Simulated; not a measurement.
# Bands, cutoff and cost in G0W0 for SnS2 (2H monolayer)

How do accuracy and time trade against each other in G0W0 on SnS2 (2H monolayer)?

Program: an electronic-structure code. Level of theory: G0W0 on PBE, plane waves, PAW; PAW set soft_1. Results are calculated unless marked as measured.

### Step 1. Set-up

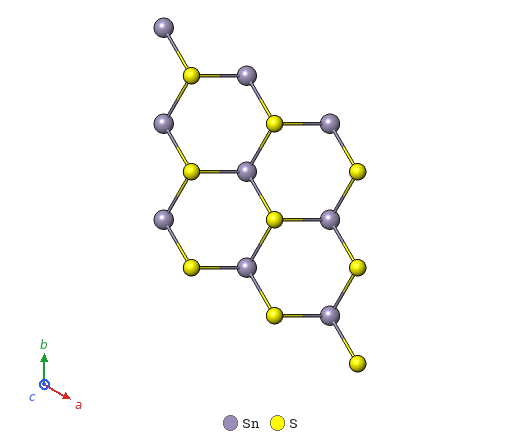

The cell as given, from above (tin purple, sulfur yellow). 3×3×1 cells are drawn.

The cell holds 3 atoms: 1 Sn and 2 S. Cell: a = 3.614 Å, b = 3.614 Å, c = 29.700 Å, α = 90.0°, β = 90.0°, γ = 120.0°. Vacuum lies along c.

The structure was relaxed with PBE. The runs that relaxed it are not among those shown. The Coulomb interaction is cut off across the vacuum.

### Step 2. 107 empty bands, screening to 27 eV

Now the one-shot GW correction: screening in the RPA, then the self-energy of the levels asked for. This step takes PAW set soft_1 files.

The input, input.yaml:

```yaml
crystal:
  lattice:
    - [3.614401902, 0.0, 0.0]
    - [-1.807200951, 3.1301638666, 0.0]
    - [0.0, 0.0, 29.7]
  atoms:
    - { symbol: Sn, position: [0.3333333333, 0.6666666667, 0.5] }
    - { symbol: S, position: [0.6666666667, 0.3333333333, 0.5544052191] }
    - { symbol: S, position: [0.6666666667, 0.3333333333, 0.4455947809] }
  periodic: [true, true, false]
kpoints:
  mp_grid: { grid: [6, 6, 1] }
hamiltonian:
  xc: pbe
  pseudopotentials: { kind: paw, paw: { folder: soft_1 } }
scf:
  occupations: { method: fixed }
gw:
  n_empty_bands: 107
  ecut_chi: 27.0
  qp_bands: [v2, c2]
  qp_kpoints: band_edges
  screening: { model: contour_deformation }
```

The run is started by

```sh
> dft run input.yaml --threads 4 --pin off --max-ram 17510MiB --backend cpu --events-out ev --progress --plain --runs-dir out
```

Numbers of over 12 decimals in the logs are rounded to 6 here.

What it wrote:

```text
Engine: dft, aarch64-unknown-linux-gnu
Pseudopotentials: kind: paw
Pseudopotential: Sn, paw, valence charge 14, recommended cutoff 420 eV (normal), soft_1/Sn.paw
Pseudopotential: S, paw, valence charge 6, recommended cutoff 420 eV (normal), soft_1/S.paw
Functional definition: PBE
  parameter kappa = 0.804
  parameter beta = 0.066725
  exchange = pbe_x(kappa = kappa, mu = beta*pi^2/3)
  correlation = pbe_c(beta = beta)
Crystal: 3 atoms, lattice volume = 336.016 Å³
Basis set: ecut = 420 eV, 6435 PW (Γ)
Bands: 17, of which v1, the nominal top of the filled ones, is band 13 counted from 1 (12 counted from 0)
Symmetry: 12 space group operations
Space group: P-6m2 (ITA 187), of the structure as read, at distance tolerance 7.0e-5 Å
k-points: 7 of 36 (time reversal used)
Non-local potential: Sn, projectors of the file, l = 0: 2, l = 1: 2, l = 2: 2, l = 3: 1
Non-local potential: S, projectors of the file, l = 0: 2, l = 1: 2, l = 2: 1
PAW form: soft (Blöchl's): semilocal exchange-correlation on the pseudo side does not see the compensation charge
PAW one-centre angular grid: Sn, 590 points (default); XC on 64 Gauss nodes
PAW one-centre angular grid: S, 110 points (default); XC on 64 Gauss nodes
Initial density: superposition of atomic densities (neutral atoms: chi_scale 0, normalization atom)
Initial wavefunctions: pseudopotential atomic-orbital guess
Functional: x = pbe(κ = 0.804, μ = 0.219515), c = pbe(β = 0.066725)
SCF iter   1: F=—  HF=-7829.340370 eV  |F-HF|=—  |Δ(HF+E_count)|=         —  Δρ=1.87e-2  dr2=2.26e0  ethr=3.10e-3  ⟨swp⟩=8.6  Hψ=761  notcnv=0  defer=14
preconditioner: auto → none  [insulator: Δε(μ)=1.310 eV  Ē_g=15.126 eV  n_scr=16 (ndim 8)  ℏωp=10.3 eV  f_vac=0.756  ε∞_Penn≈1.5]
SCF iter   2: F=—  HF=-7828.885015 eV  |F-HF|=—  |Δ(HF+E_count)|=   4.55e-1  Δρ=1.01e-2  dr2=8.44e-1  ethr=3.10e-3  ⟨swp⟩=4.7  Hψ=400  notcnv=0  defer=14
SCF iter   3: F=—  HF=-7828.698169 eV  |F-HF|=—  |Δ(HF+E_count)|=   1.87e-1  Δρ=4.79e-3  dr2=8.31e-2  ethr=3.10e-3  ⟨swp⟩=4.3  Hψ=264  notcnv=0  defer=14
SCF iter   4: F=—  HF=-7828.689277 eV  |F-HF|=—  |Δ(HF+E_count)|=   8.89e-3  Δρ=1.89e-3  dr2=7.93e-3  ethr=3.20e-4  ⟨swp⟩=3.7  Hψ=266  notcnv=0  defer=14
SCF iter   5: F=—  HF=-7828.689276 eV  |F-HF|=—  |Δ(HF+E_count)|=   9.35e-7  Δρ=3.14e-4  dr2=2.34e-4  ethr=3.05e-5  ⟨swp⟩=3.9  Hψ=227  notcnv=0  defer=14
SCF iter   6: F=—  HF=-7828.689359 eV  |F-HF|=—  |Δ(HF+E_count)|=   8.25e-5  Δρ=7.06e-5  dr2=1.11e-5  ethr=9.01e-7  ⟨swp⟩=2.6  Hψ=242  notcnv=0  defer=14
SCF iter   7: F=—  HF=-7828.689363 eV  |F-HF|=—  |Δ(HF+E_count)|=   4.03e-6  Δρ=2.48e-5  dr2=1.93e-6  ethr=4.28e-8  ⟨swp⟩=3.0  Hψ=248  notcnv=0  defer=14
SCF iter   8: F=—  HF=-7828.689362 eV  |F-HF|=—  |Δ(HF+E_count)|=   1.01e-6  Δρ=7.88e-6  dr2=2.13e-7  ethr=7.41e-9  ⟨swp⟩=2.6  Hψ=237  notcnv=0  defer=14
SCF iter   9: F=-7828.689361 eV  HF=-7828.689361 eV  |F-HF|=1.81e-8  |Δ(HF+E_count)|=   8.92e-8  Δρ=2.19e-6  dr2=1.55e-8  ethr=3.85e-10  ⟨swp⟩=12.9  Hψ=861  notcnv=0
SCF 1 converged in 9 iterations: F = -7828.689361 eV  dr2 = 1.55e-8
  greatest PAW one-centre occupation: 0.993 electrons in one spin orbital (limit 2), on the Sn atom at site 0 (counted from 0), in its partial waves of l = 2
NSCF: frozen V_eff on 7 k-points
G₀W₀ screening: q 1/7
[... further progress lines ...]
SCF converged after 9 iterations
Free energy (F): -7828.689361 eV
Harris-Foulkes:  -7828.689361 eV  (|F-HF|=1.81e-8)
Internal energy: -7828.689361 eV  (E = F + TS)
E sigma→0 (E₀):  -7828.689361 eV
Fermi energy:    -6.419603 eV
--- Per-component energies (eV) ---
  E_band       = -461.493083
  E_kinetic    = 377.320495
  E_local      = -33893.555459  (includes V_loc(G=0)·N_el)
  E_nonlocal   = 214.193540
  E_hartree    = 16714.646502
  E_xc         = -301.353656
  E_vxc        = -242.723380  (∫ρ·V_xc dr)
  E_paw        = -5588.718388  (= ΣΔE_a)
  E_vpaw       = -346.033365  (= ΣTr[D̂ρ^β])
  E_aug_tail   = 0.000295  (compensation charges beyond the density's cutoff)
  E_ewald      = 14648.777310
  E_smearing   = -0.000000  (= −TS)
  E_closure    = -0.000000  (closes the sum)
  Σ components = -7828.689361   (vs F -7828.689361, Δ=0.00e0)
--- Band table (eV; the first three rows and the last of 7) ---
  k-point 0: bands = [... 9 lower, -7.1874, -7.1874, -6.4196, -6.4196, -5.3250, -1.8452, -1.3828, -1.3828]
  k-point 1: bands = [... 9 lower, -7.9864, -7.6374, -7.3002, -6.5917, -4.5086, -2.3373, -0.9191, -0.8850]
  k-point 2: bands = [... 9 lower, -9.5596, -8.3465, -6.9973, -6.8994, -5.0880, -3.1911, -1.1194, -0.6483]
  k-point 6: bands = [... 9 lower, -9.9403, -9.5535, -8.5719, -6.5711, -4.8016, -3.4635, 0.2686, 0.5328]
--- G₀W₀: contour deformation, 6 samples at zero and on the imaginary axis and 3 off it, 36 q-points, 107 empty bands' worth ---
  eigenvalues of the whole cell's RPA ε∞ on this k-mesh (on a slab, of 1 + 4πα/V) = 1.1662, 2.8945, 2.8945; static W/v taken at q = 0 is 0.543187
  gw.qp_kpoints: band_edges: 7 of 7 stored k-points solved, in 1 pass; an edge of the gap read off the rows below is read off those points alone
    ik  band        ε_KS         Σx   Σc(E_QP)       V_xc       Z   E_QP_lin       E_QP  E_QP is
     0    12     -6.4196   -17.9933     2.1587   -15.7826  0.7243    -6.4716    -6.4715  root
     0    13     -6.4196   -17.9933     2.1587   -15.7826  0.7243    -6.4716    -6.4715  root
     0    14     -5.3250   -11.1475    -2.3648   -14.5541  0.7572    -4.2468    -4.2833  root
     0    15     -1.8452    -7.8014    -3.4756   -12.2118  0.7862    -0.8622    -0.9104  root
     1    12     -7.3002   -17.1347     2.5743   -14.2811  0.7102    -7.5827    -7.5794  root
     1    13     -6.5917   -17.9451     2.2016   -15.6660  0.7226    -6.6693    -6.6690  root
     1    14     -4.5086   -11.7652    -2.5495   -15.5068  0.7450    -3.2540    -3.3165  root
     1    15     -2.3373    -7.8842    -3.5897   -12.5009  0.7505    -1.2736    -1.3103  root
     2    12     -6.9973   -17.5701     2.6816   -14.6163  0.7124    -7.2724    -7.2696  root
     2    13     -6.8994   -17.8924     2.2851   -15.4893  0.7191    -7.0178    -7.0173  root
     2    14     -5.0880   -11.0596    -2.5361   -14.7564  0.7491    -3.8730    -3.9275  root
     2    15     -3.1911    -7.9373    -3.3668   -12.2079  0.7520    -2.2568    -2.2874  root
     3    12     -7.0387   -17.8764     2.3221   -15.4208  0.7173    -7.1728    -7.1723  root
     3    13     -6.7052   -17.9388     2.6169   -15.0917  0.7164    -6.9373    -6.9355  root
     3    14     -5.6402   -10.8556    -2.3558   -14.3207  0.7494    -4.4929    -4.5309  root
     3    15     -3.6092    -7.7256    -3.2571   -11.8214  0.7602    -2.7456    -2.7705  root
     4    12     -7.2390   -17.3802     2.5206   -14.6346  0.7119    -7.4660    -7.4640  root
     4    13     -7.0161   -17.6314     2.5086   -14.9038  0.7148    -7.2367    -7.2351  root
     4    14     -4.3779   -11.9706    -2.6598   -15.8944  0.7351    -3.0343    -3.1139  root
     4    15     -2.4323    -8.5660    -3.5519   -13.1470  0.7487    -1.3482    -1.4032  root
     5    12     -7.7569   -17.3052     2.4996   -14.5871  0.7036    -7.9778    -7.9754  root
     5    13     -6.7089   -17.8975     2.6135   -15.0498  0.7165    -6.9450    -6.9431  root
     5    14     -4.9606   -11.1285    -2.5535   -14.8608  0.7423    -3.7229    -3.7818  root
     5    15     -3.0744    -8.5915    -3.3485   -12.9392  0.7416    -2.0403    -2.0752  root
     6    12     -8.5719   -16.9960     2.8131   -13.9004  0.6720    -8.8560    -8.8543  root
     6    13     -6.5711   -18.0599     2.5850   -15.2609  0.7180    -6.7868    -6.7852  root
     6    14     -4.8016   -11.1857    -2.6725   -15.0678  0.7399    -3.5261    -3.5920  root
     6    15     -3.4635    -8.0401    -3.2765   -12.2740  0.7427    -2.4689    -2.5061  root
```

The job ended after 25 s (4 threads of Arm Neoverse V1, shared host; peak memory 1 GiB; 94 s of CPU time).

In the SCF lines HF is the Harris–Foulkes energy and dr2 the Hartree energy of the density residual, in eV; the loop may stop once dr2 is under the threshold and the program's other checks hold. Hψ counts applications of the Hamiltonian.

Numbers from this step:

| Item | Value |
| --- | --- |
| bands summed | 120 |
| plane waves in the screening matrix | 127 |
| q-points in the mesh | 36 |
| G0W0 gap on the mesh | 1.941 eV |
| k of the valence top | 0, 0, 0 |
| k of the conduction bottom | 0, -0.5, 0 |
| starting gap on the mesh | 0.7794 eV |
| Z at the valence top | 0.7243 |
| Z at the conduction bottom | 0.7494 |
| least direct G0W0 gap on the computed points | 2.188 eV |

The gap on the mesh goes from 0.78 eV to 1.94 eV, a correction of +1.16 eV. Between the two edge states, bare exchange in place of the xc potential would open the gap by 5.68 eV, and correlation takes back 4.51 eV.

### Step 3. 302 empty bands, screening to 54 eV

Another rung: the empty bands reach about as high as the screening cutoff, so the two stay in balance.

input.yaml: that of step 2 with these lines changed.

```diff
@@ -18,4 +18,4 @@
 gw:
-  n_empty_bands: 107
-  ecut_chi: 27.0
+  n_empty_bands: 302
+  ecut_chi: 54.0
   qp_bands: [v2, c2]
```

What it wrote:

```text
[...]
Crystal: 3 atoms, lattice volume = 336.016 Å³
Basis set: ecut = 420 eV, 6435 PW (Γ)
Bands: 17, of which v1, the nominal top of the filled ones, is band 13 counted from 1 (12 counted from 0)
Symmetry: 12 space group operations
[...]
k-points: 7 of 36 (time reversal used)
[...]
SCF iter   1: F=—  HF=-7829.340370 eV  |F-HF|=—  |Δ(HF+E_count)|=         —  Δρ=1.87e-2  dr2=2.26e0  ethr=3.10e-3  ⟨swp⟩=8.6  Hψ=761  notcnv=0  defer=14
[...]
SCF iter   9: F=-7828.689361 eV  HF=-7828.689361 eV  |F-HF|=1.81e-8  |Δ(HF+E_count)|=   8.92e-8  Δρ=2.19e-6  dr2=1.55e-8  ethr=3.85e-10  ⟨swp⟩=12.9  Hψ=861  notcnv=0
SCF 1 converged in 9 iterations: F = -7828.689361 eV  dr2 = 1.55e-8
[...]
NSCF: frozen V_eff on 7 k-points
G₀W₀ screening: q 1/7
[... further progress lines ...]
SCF converged after 9 iterations
Free energy (F): -7828.689361 eV
[...]
Internal energy: -7828.689361 eV  (E = F + TS)
E sigma→0 (E₀):  -7828.689361 eV
Fermi energy:    -6.419603 eV
[...]
--- Band table (eV; the first three rows and the last of 7) ---
  k-point 0: bands = [... 9 lower, -7.1874, -7.1874, -6.4196, -6.4196, -5.3250, -1.8452, -1.3828, -1.3828]
  k-point 1: bands = [... 9 lower, -7.9864, -7.6374, -7.3002, -6.5917, -4.5086, -2.3373, -0.9191, -0.8850]
  k-point 2: bands = [... 9 lower, -9.5596, -8.3465, -6.9973, -6.8994, -5.0880, -3.1911, -1.1194, -0.6483]
  k-point 6: bands = [... 9 lower, -9.9403, -9.5535, -8.5719, -6.5711, -4.8016, -3.4635, 0.2686, 0.5328]
[...]
0    12     -6.4196   -17.9933     1.8724   -15.7826  0.7143    -6.7612    -6.7578  root
     0    13     -6.4196   -17.9933     1.8724   -15.7826  0.7143    -6.7612    -6.7578  root
     0    14     -5.3250   -11.1475    -2.6407   -14.5541  0.7482    -4.5432    -4.5592  root
     0    15     -1.8452    -7.8014    -3.7231   -12.2118  0.7677    -1.1447    -1.1579  root
     1    12     -7.3002   -17.1347     2.3553   -14.2811  0.7028    -7.8091    -7.7984  root
     1    13     -6.5917   -17.9451     1.9231   -15.6660  0.7129    -6.9515    -6.9476  root
     1    14     -4.5086   -11.7652    -2.8643   -15.5068  0.7363    -3.6041    -3.6313  root
     1    15     -2.3373    -7.8842    -3.8908   -12.5009  0.7495    -1.5957    -1.6114  root
[...]
6    12     -8.5719   -16.9960     2.6171   -13.9004  0.6648    -9.0510    -9.0504  root
     6    13     -6.5711   -18.0599     2.3309   -15.2609  0.7089    -7.0471    -7.0392  root
     6    14     -4.8016   -11.1857    -2.9725   -15.0678  0.7326    -3.8622    -3.8920  root
     6    15     -3.4635    -8.0401    -3.5283   -12.2740  0.7382    -2.7392    -2.7579  root
```

Elapsed: 2 min, on 4 threads; peak memory 2.7 GiB; 7.5 min of CPU time.

This step gave:

* bands summed: 315
* plane waves in the screening matrix: 299
* q-points in the mesh: 36
* G0W0 gap on the mesh: 1.931 eV
* k of the valence top: 0, 0, 0
* k of the conduction bottom: 0, -0.5, 0
* starting gap on the mesh: 0.7794 eV
* Z at the valence top: 0.7143
* Z at the conduction bottom: 0.7420
* least direct G0W0 gap on the computed points: 2.199 eV

Against the run with 6×6×1 mesh, 107 empty bands, screening to 27 eV, PAW set soft_1 files, the gap moves by −0.010 eV.

### Step 4. 651 empty bands, screening to 90 eV

input.yaml: that of step 3 with these lines changed.

```diff
@@ -17,5 +17,6 @@
   occupations: { method: fixed }
+  convergence: { dr2_threshold: 1.0e-10 }
 gw:
-  n_empty_bands: 302
-  ecut_chi: 54.0
+  n_empty_bands: 651
+  ecut_chi: 90.0
   qp_bands: [v2, c2]
```

What it wrote:

```text
[...]
Crystal: 3 atoms, lattice volume = 336.016 Å³
Basis set: ecut = 420 eV, 6435 PW (Γ)
Bands: 17, of which v1, the nominal top of the filled ones, is band 13 counted from 1 (12 counted from 0)
Symmetry: 12 space group operations
[...]
k-points: 7 of 36 (time reversal used)
[...]
1    15     -2.3374    -7.8843    -4.0716   -12.5010  0.7476    -1.7865    -1.7923  root
[...]
6    12     -8.5719   -16.9960     2.4582   -13.9004  0.6588    -9.2125    -9.2093  root
     6    13     -6.5712   -18.0599     2.1008   -15.2609  0.7044    -7.2890    -7.2694  root
     6    14     -4.8016   -11.1858    -3.1993   -15.0678  0.7284    -4.1041    -4.1188  root
     6    15     -3.4635    -8.0401    -3.6891   -12.2740  0.7359    -2.9079    -2.9188  root
[key lines of the parts left out:]
SCF converged after 11 iterations
Free energy (F): -7828.689361 eV
Fermi energy:    -6.419656 eV
```

Elapsed: 10 min, on 4 threads; peak memory 7.5 GiB; 40 min of CPU time.

This step gave:

```
bands summed                                 : 664
plane waves in the screening matrix          : 639
G0W0 gap on the mesh                         : 1.963 eV
k of the valence top                         : 0, 0, 0
k of the conduction bottom                   : 0, -0.5, 0
starting gap on the mesh                     : 0.7794 eV
least direct G0W0 gap on the computed points : 2.234 eV
```

Against the run with 6×6×1 mesh, 302 empty bands, screening to 54 eV, PAW set soft_1 files, the gap moves by +0.03 eV.

(Part 1 of 2 ends here.)

[Paths, hosts, dates, memory and timing lines, banners, echoed tables and standing remarks are left out of the program output.]

[Logs are printed without paths, hosts, clocks, repeated set-up lines and the standing remarks that a program may print on its own settings, such as how far it seeks lower states.]

[Runs of the session that timed out or met a known fault of the program may be left out.]

[Cells called generated may have been cut or substituted from an entry of the Crystallography Open Database or the Materials Project.]

[Hosts, paths, dates, database ids (printed as entryN), source tags and the programs' standing remarks are cut or masked in the printed files.]
